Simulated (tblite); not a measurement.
## C₈H₇N: geometry relaxation

System: C₈H₇N, SMILES N#CC1C=CC=CC=C1.
Method: GFN2-xTB geometry optimisation, gas phase (tblite 0.8.0).

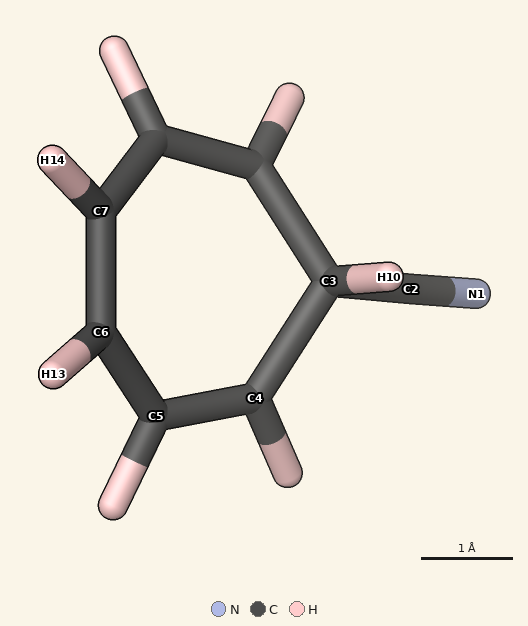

Fig. 1: The starting structure (stick view, seen at a tilt; atoms are numbered from 1 in the order of the input). Bond lengths as drawn: C–C 1.34 to 1.52 Å, C–H 1.08 to 1.10 Å and C–N 1.15 Å.

**The input**
```
{"job": {"xc": "GFN2-xTB", "basis": "xTB", "kind": "relax"}, "charge": 0, "multiplicity": 1}
N     -3.781600     0.291000     0.058100
C     -2.651700     0.194600     0.229900
C     -1.177800     0.053100     0.485900
C     -0.493200     1.327100     0.008400
C      0.820600     1.495700    -0.181800
C      1.853900     0.523000     0.043300
C      1.754600    -0.805300    -0.058500
C      0.586800    -1.557800    -0.416300
C     -0.687200    -1.218300    -0.173600
H     -1.057200    -0.037100     1.572800
H     -1.135000     2.184500    -0.155700
H      1.168000     2.474300    -0.509500
H      2.826700     0.945100     0.308500
H      2.650700    -1.408600     0.118000
H      0.774300    -2.517200    -0.887400
H     -1.459600    -1.935000    -0.453400
```

The first line tells a small driver script what to run in tblite; the rest is the geometry in Å.

Run on 1 CPU thread, shared host.

Run as:
```bash
OMP_NUM_THREADS=1 python <driver script> task.json out
```

**Output**
```
step      E/eV     max force
  0    -639.57085    1.218
  1    -639.61060    0.970
  2    -639.62271    1.365
  3    -639.63032    1.018
  4    -639.64612    0.353
  5    -639.65608    0.232
  6    -639.66420    0.269
  7    -639.67028    0.253
  8    -639.67937    0.238
  9    -639.68958    0.252
 10    -639.69868    0.283
 11    -639.70438    0.216
 12    -639.70785    0.165
 13    -639.71034    0.136
 14    -639.71302    0.114
 15    -639.71514    0.133
 16    -639.71677    0.138
 17    -639.71857    0.141
 18    -639.72128    0.145
 19    -639.72460    0.164
 20    -639.72830    0.170
 21    -639.73328    0.191
 22    -639.74152    0.244
 23    -639.75475    0.331
 24    -639.77059    0.344
 25    -639.78330    0.281
 26    -639.78937    0.489
 27    -639.79508    0.240
 28    -639.79999    0.205
 29    -639.80860    0.251
 30    -639.81208    0.343
 31    -639.81507    0.132
 32    -639.81819    0.114
 33    -639.81937    0.190
 34    -639.82179    0.148
 35    -639.82344    0.116
 36    -639.82514    0.103
 37    -639.82671    0.088
 38    -639.82766    0.055
 39    -639.82806    0.036
 40    -639.82832    0.068
 41    -639.82860    0.081
 42    -639.82880    0.052
 43    -639.82887    0.017
 44    -639.82890    0.012
 45    -639.82891    0.010
 46    -639.82892    0.007
 47    -639.82892    0.005
 48    -639.82893    0.004
 49    -639.82893    0.004
 50    -639.82893    0.003
```

**Trajectory as extended XYZ (Å, eV, eV/Å), 12 frames, from step=0 to step=50**
```
16
Properties=species:S:1:pos:R:3:forces:R:3 step=0 energy=-639.57085
N    -3.7816    0.2910    0.0581    0.7140  -0.0360   0.0470
C    -2.6517    0.1946    0.2299    0.8580  -0.1690   0.3050
C    -1.1778    0.0531    0.4859   -1.1310   0.3220  -0.3170
C    -0.4932    1.3271    0.0084    0.2220  -0.1410  -0.1650
C     0.8206    1.4957   -0.1818   -0.4920   0.0880   0.0050
C     1.8539    0.5230    0.0433    0.5670   0.2200   0.2450
C     1.7546   -0.8053   -0.0585    0.5260  -0.3010   0.1430
C     0.5868   -1.5578   -0.4163   -0.7060   0.0330   0.0970
C    -0.6872   -1.2183   -0.1736    0.1690  -0.1600  -0.3740
H    -1.0572   -0.0371    1.5728   -0.0240   0.0160   0.1520
H    -1.1350    2.1845   -0.1557   -0.1510  -0.1860  -0.0980
H     1.1680    2.4743   -0.5095   -0.0880  -0.1490   0.1520
H     2.8267    0.9451    0.3085   -0.2280  -0.0930  -0.1610
H     2.6507   -1.4086    0.1180   -0.2480   0.2030  -0.1250
H     0.7743   -2.5172   -0.8874   -0.0360   0.0390   0.1250
H    -1.4596   -1.9350   -0.4534    0.0490   0.3150  -0.0320
16
Properties=species:S:1:pos:R:3:forces:R:3 step=4 energy=-639.64612
N    -3.7440    0.2890    0.0598    0.3500  -0.0290   0.0330
C    -2.6182    0.1872    0.2451   -0.3260   0.0220  -0.0020
C    -1.1967    0.0590    0.4805    0.3300  -0.0330   0.0580
C    -0.4984    1.3187   -0.0019   -0.0040  -0.0420  -0.0700
C     0.8120    1.4875   -0.1776   -0.0290   0.0660   0.0220
C     1.8624    0.5242    0.0519    0.0470  -0.0200   0.0780
C     1.7601   -0.8074   -0.0534    0.0420  -0.0070   0.0810
C     0.5749   -1.5514   -0.4083   -0.0400  -0.0370   0.0130
C    -0.6946   -1.2086   -0.1880   -0.0110   0.0080  -0.0960
H    -1.0611   -0.0348    1.5705    0.0410   0.0070   0.0580
H    -1.1456    2.1712   -0.1651   -0.1120  -0.1110  -0.1490
H     1.1607    2.4671   -0.4992   -0.0970  -0.1180   0.1180
H     2.8280    0.9472    0.3012   -0.0020   0.0210  -0.0790
H     2.6485   -1.4062    0.1116   -0.0300   0.0050  -0.0730
H     0.7694   -2.5139   -0.8774   -0.0830   0.1050   0.1420
H    -1.4650   -1.9199   -0.4613   -0.0750   0.1630  -0.1330
16
Properties=species:S:1:pos:R:3:forces:R:3 step=9 energy=-639.68958
N    -3.7044    0.2862    0.0569    0.0040  -0.0050   0.0250
C    -2.5872    0.1813    0.2745   -0.2480   0.0200   0.0380
C    -1.1676    0.0531    0.5017   -0.1090   0.0050   0.1400
C    -0.5048    1.3016   -0.0245    0.0100  -0.0390   0.0980
C     0.8094    1.4790   -0.1551   -0.1140   0.0100   0.0460
C     1.8627    0.5239    0.0801   -0.0400   0.1490  -0.0170
C     1.7574   -0.8083   -0.0241   -0.0540  -0.1470  -0.0440
C     0.5724   -1.5437   -0.3877   -0.1010  -0.0190   0.0650
C    -0.7000   -1.1913   -0.2123    0.0010   0.0850   0.1600
H    -1.0244   -0.0351    1.5951    0.1530  -0.0290  -0.1210
H    -1.1892    2.1143   -0.2388    0.0990  -0.0370  -0.1380
H     1.1376    2.4587   -0.4623    0.1150   0.1490  -0.0650
H     2.8351    0.9582    0.2695    0.0330  -0.0240   0.0260
H     2.6480   -1.4119    0.0830    0.0540   0.0030   0.0350
H     0.7468   -2.5082   -0.8364    0.1100  -0.1470  -0.1020
H    -1.4993   -1.8489   -0.5309    0.0870   0.0240  -0.1470
16
Properties=species:S:1:pos:R:3:forces:R:3 step=13 energy=-639.71034
N    -3.7106    0.2861    0.0574   -0.0290   0.0000   0.0490
C    -2.5990    0.1815    0.3003    0.0380  -0.0170   0.1290
C    -1.1743    0.0527    0.5254    0.0100   0.0060  -0.0650
C    -0.5094    1.2929   -0.0199    0.0150   0.0340  -0.0530
C     0.8050    1.4864   -0.1395    0.0240  -0.0330   0.0000
C     1.8563    0.5270    0.0906    0.0030  -0.0440   0.0050
C     1.7513   -0.8127   -0.0129   -0.0080   0.0310   0.0130
C     0.5661   -1.5522   -0.3712    0.0750  -0.0040   0.0200
C    -0.7038   -1.1825   -0.2028   -0.0360  -0.0140  -0.0840
H    -0.9772   -0.0416    1.6030   -0.0100  -0.0050   0.0300
H    -1.1938    2.0817   -0.3003    0.0180   0.0570  -0.0570
H     1.1408    2.4702   -0.4538   -0.0280  -0.1070  -0.0070
H     2.8379    0.9566    0.2578   -0.0490  -0.0610   0.0260
H     2.6518   -1.4110    0.0748   -0.0420   0.0740   0.0360
H     0.7500   -2.5193   -0.8302   -0.0110   0.1140   0.0020
H    -1.4986   -1.8068   -0.5900    0.0310  -0.0300  -0.0440
16
Properties=species:S:1:pos:R:3:forces:R:3 step=18 energy=-639.72128
N    -3.7121    0.2838    0.0895    0.0180  -0.0100   0.1440
C    -2.6029    0.1785    0.3462   -0.0330   0.0000  -0.0760
C    -1.1745    0.0523    0.5305    0.0380   0.0040   0.0070
C    -0.5162    1.2900   -0.0372   -0.0200  -0.0650   0.0030
C     0.8019    1.4769   -0.1339   -0.0640   0.0280  -0.0390
C     1.8485    0.5242    0.1061   -0.0160   0.0430   0.0560
C     1.7441   -0.8127    0.0067   -0.0180  -0.0510   0.0230
C     0.5664   -1.5462   -0.3606   -0.1040   0.0050  -0.0550
C    -0.7081   -1.1734   -0.2232   -0.0010   0.0690   0.0390
H    -0.9485   -0.0465    1.6062    0.0110   0.0090  -0.1140
H    -1.1882    2.0768   -0.3573    0.0050  -0.0540   0.0100
H     1.1395    2.4523   -0.4565    0.0300   0.0460  -0.0590
H     2.8322    0.9408    0.2630    0.0640   0.0720   0.0640
H     2.6498   -1.3954    0.0851    0.0540  -0.0840   0.0630
H     0.7518   -2.5014   -0.8319    0.0300  -0.0510  -0.0580
H    -1.4912   -1.7909   -0.6441    0.0080   0.0380  -0.0050
16
Properties=species:S:1:pos:R:3:forces:R:3 step=22 energy=-639.74152
N    -3.7398    0.2756    0.2326    0.0720  -0.0080   0.0580
C    -2.6123    0.1753    0.3939   -0.0170  -0.0170   0.0920
C    -1.1770    0.0531    0.5213   -0.0040   0.0240  -0.1660
C    -0.5278    1.2769   -0.0803    0.1220   0.1050   0.0040
C     0.7926    1.4656   -0.1520    0.1950   0.0080   0.0640
C     1.8343    0.5229    0.1574    0.0660  -0.0620  -0.1150
C     1.7336   -0.8195    0.0601    0.0280   0.0740  -0.1640
C     0.5619   -1.5291   -0.3806    0.1580  -0.1050   0.1190
C    -0.7140   -1.1519   -0.2624    0.0510  -0.1090  -0.0540
H    -0.8976   -0.0520    1.5809   -0.0320   0.0280  -0.0500
H    -1.1743    2.0672   -0.4417   -0.1240  -0.1690   0.0110
H     1.1483    2.4287   -0.5032   -0.0520  -0.0550  -0.0130
H     2.8266    0.9332    0.3165   -0.1590   0.0720   0.1120
H     2.6509   -1.3965    0.1471   -0.2260  -0.0190   0.0890
H     0.7631   -2.4756   -0.8716   -0.0240   0.0700  -0.0160
H    -1.4760   -1.7649   -0.7294   -0.0530   0.1640   0.0280
16
Properties=species:S:1:pos:R:3:forces:R:3 step=27 energy=-639.79508
N    -3.7434    0.2520    0.5575   -0.1160   0.0030  -0.0110
C    -2.6052    0.1626    0.5252    0.2390  -0.0020  -0.0180
C    -1.1671    0.0554    0.4744    0.1730  -0.0250   0.1340
C    -0.5247    1.2530   -0.1742   -0.0980  -0.1020   0.0070
C     0.7994    1.4461   -0.1725   -0.1550   0.0380  -0.1500
C     1.8148    0.5192    0.2333   -0.0930   0.0530  -0.0610
C     1.7093   -0.8229    0.1337   -0.1110  -0.0320  -0.0060
C     0.5674   -1.5142   -0.3918   -0.1110   0.0650  -0.1580
C    -0.7087   -1.1123   -0.3593   -0.0730   0.0900   0.0580
H    -0.7910   -0.0524    1.5005    0.0220  -0.0180   0.0680
H    -1.1941    1.9620   -0.6396    0.0450   0.0430  -0.0250
H     1.1560    2.3746   -0.5910    0.1140   0.1360   0.0100
H     2.7789    0.9517    0.4628    0.0120  -0.0210   0.1040
H     2.5918   -1.4230    0.2999    0.0340  -0.0500   0.0760
H     0.7808   -2.4157   -0.9461    0.0940  -0.1300  -0.0060
H    -1.4718   -1.6273   -0.9244    0.0250  -0.0470  -0.0230
16
Properties=species:S:1:pos:R:3:forces:R:3 step=31 energy=-639.81507
N    -3.7238    0.2419    0.6518    0.1000   0.0080  -0.0490
C    -2.5859    0.1615    0.5670   -0.0270  -0.0420   0.0170
C    -1.1507    0.0517    0.4751    0.0240   0.0500  -0.0350
C    -0.5312    1.2416   -0.2061    0.0640   0.0400  -0.0080
C     0.7919    1.4478   -0.2078    0.0720  -0.0050  -0.0190
C     1.7952    0.5233    0.2351   -0.0440  -0.0510   0.1130
C     1.6886   -0.8219    0.1482   -0.0240  -0.0070  -0.0280
C     0.5652   -1.5038   -0.4261   -0.0290  -0.0600  -0.0080
C    -0.7107   -1.1002   -0.3880   -0.0040   0.0080   0.0250
H    -0.7584   -0.0546    1.4946    0.1180  -0.0270   0.0190
H    -1.1956    1.9383   -0.6937   -0.0600   0.0280  -0.0030
H     1.1749    2.3747   -0.6156   -0.0620   0.0230  -0.0180
H     2.7455    0.9489    0.5333   -0.0400  -0.0020  -0.0050
H     2.5571   -1.4338    0.3647   -0.0530   0.0690   0.0230
H     0.7995   -2.4111   -0.9682   -0.0080  -0.0010  -0.0280
H    -1.4691   -1.5953   -0.9757   -0.0280  -0.0310   0.0060
16
Properties=species:S:1:pos:R:3:forces:R:3 step=36 energy=-639.82514
N    -3.6923    0.2353    0.7128    0.0440  -0.0070  -0.0400
C    -2.5572    0.1539    0.6014   -0.0160   0.0210   0.0310
C    -1.1260    0.0547    0.4686   -0.0130  -0.0320  -0.0060
C    -0.5283    1.2431   -0.2335   -0.0600   0.0070   0.0050
C     0.7934    1.4504   -0.2315   -0.0680   0.0590   0.0510
C     1.7657    0.5211    0.2619    0.0350   0.0300  -0.0550
C     1.6602   -0.8222    0.1607    0.0280   0.0020   0.0360
C     0.5599   -1.5067   -0.4488   -0.0330  -0.0270   0.0130
C    -0.7119   -1.0932   -0.4111   -0.0330  -0.0330  -0.0290
H    -0.6942   -0.0600    1.4745    0.0620   0.0180  -0.0660
H    -1.2047    1.9223   -0.7308   -0.0180   0.0120   0.0000
H     1.1739    2.3764   -0.6431    0.0240  -0.0270  -0.0110
H     2.7062    0.9409    0.5883    0.0500   0.0210   0.0480
H     2.5175   -1.4254    0.4215    0.0560  -0.0510   0.0220
H     0.8047   -2.4069   -0.9977   -0.0150   0.0130  -0.0140
H    -1.4746   -1.5746   -1.0047   -0.0440  -0.0070   0.0150
16
Properties=species:S:1:pos:R:3:forces:R:3 step=40 energy=-639.82832
N    -3.6831    0.2340    0.7142   -0.0670   0.0090  -0.0070
C    -2.5480    0.1538    0.6101    0.0340  -0.0140   0.0130
C    -1.1200    0.0524    0.4644    0.0000   0.0120  -0.0020
C    -0.5332    1.2460   -0.2366    0.0150   0.0090  -0.0080
C     0.7876    1.4564   -0.2279    0.0220  -0.0280  -0.0180
C     1.7616    0.5229    0.2635    0.0080  -0.0120   0.0050
C     1.6557   -0.8219    0.1670    0.0080   0.0000  -0.0180
C     0.5567   -1.5102   -0.4497    0.0060   0.0210  -0.0070
C    -0.7151   -1.0971   -0.4166   -0.0040  -0.0030   0.0090
H    -0.6652   -0.0594    1.4584    0.0210  -0.0020   0.0060
H    -1.2108    1.9229   -0.7344   -0.0260   0.0140   0.0010
H     1.1744    2.3744   -0.6505    0.0110   0.0010   0.0150
H     2.7008    0.9403    0.6033   -0.0120   0.0130   0.0060
H     2.5134   -1.4260    0.4344   -0.0130  -0.0030  -0.0020
H     0.8018   -2.4051   -1.0069    0.0150   0.0050   0.0140
H    -1.4843   -1.5747   -1.0040   -0.0180  -0.0220  -0.0080
16
Properties=species:S:1:pos:R:3:forces:R:3 step=45 energy=-639.82891
N    -3.6847    0.2352    0.7010    0.0100  -0.0010  -0.0020
C    -2.5482    0.1536    0.6071   -0.0070   0.0030   0.0050
C    -1.1191    0.0531    0.4639   -0.0030  -0.0010  -0.0010
C    -0.5326    1.2497   -0.2347   -0.0030  -0.0020  -0.0030
C     0.7888    1.4561   -0.2313   -0.0030   0.0030   0.0010
C     1.7631    0.5224    0.2599    0.0000   0.0010   0.0020
C     1.6574   -0.8213    0.1614    0.0000  -0.0010   0.0000
C     0.5565   -1.5095   -0.4528   -0.0020  -0.0030   0.0010
C    -0.7164   -1.1013   -0.4133   -0.0010   0.0020  -0.0040
H    -0.6624   -0.0588    1.4577    0.0000   0.0030  -0.0030
H    -1.2137    1.9316   -0.7224    0.0040  -0.0020   0.0000
H     1.1772    2.3763   -0.6478    0.0020   0.0000   0.0020
H     2.6991    0.9423    0.6048    0.0000   0.0060   0.0010
H     2.5122   -1.4273    0.4328   -0.0020  -0.0060  -0.0060
H     0.8035   -2.4065   -1.0055    0.0010   0.0000   0.0010
H    -1.4884   -1.5868   -0.9923    0.0050  -0.0010   0.0040
16
Properties=species:S:1:pos:R:3:forces:R:3 step=50 energy=-639.82893
N    -3.6845    0.2352    0.7015    0.0000   0.0000   0.0020
C    -2.5481    0.1538    0.6083   -0.0010   0.0000  -0.0030
C    -1.1192    0.0531    0.4639    0.0010   0.0000   0.0000
C    -0.5328    1.2492   -0.2356    0.0010   0.0010   0.0010
C     0.7886    1.4561   -0.2308    0.0000  -0.0010   0.0000
C     1.7630    0.5224    0.2606   -0.0020   0.0010   0.0010
C     1.6572   -0.8213    0.1617    0.0010   0.0010  -0.0010
C     0.5563   -1.5094   -0.4525    0.0010   0.0010   0.0000
C    -0.7166   -1.1008   -0.4138    0.0010  -0.0010   0.0010
H    -0.6613   -0.0583    1.4571    0.0000   0.0010  -0.0010
H    -1.2136    1.9308   -0.7237    0.0010   0.0000  -0.0020
H     1.1775    2.3761   -0.6470    0.0000   0.0010   0.0010
H     2.6987    0.9435    0.6051   -0.0010  -0.0020   0.0010
H     2.5116   -1.4285    0.4315    0.0010   0.0010  -0.0020
H     0.8037   -2.4064   -1.0049   -0.0010  -0.0010   0.0000
H    -1.4881   -1.5865   -0.9928   -0.0020  -0.0020   0.0000
```

**Summary**

```csv
quantity,value
outcome,converged
total energy,−639.8289 eV
peak memory,0.18 GiB
```

The GFN2-xTB geometry optimisation behind this (16 atoms in its input) took 0.25 s on one thread of Arm Neoverse V2. The machine was shared with other jobs, which can slow a run.
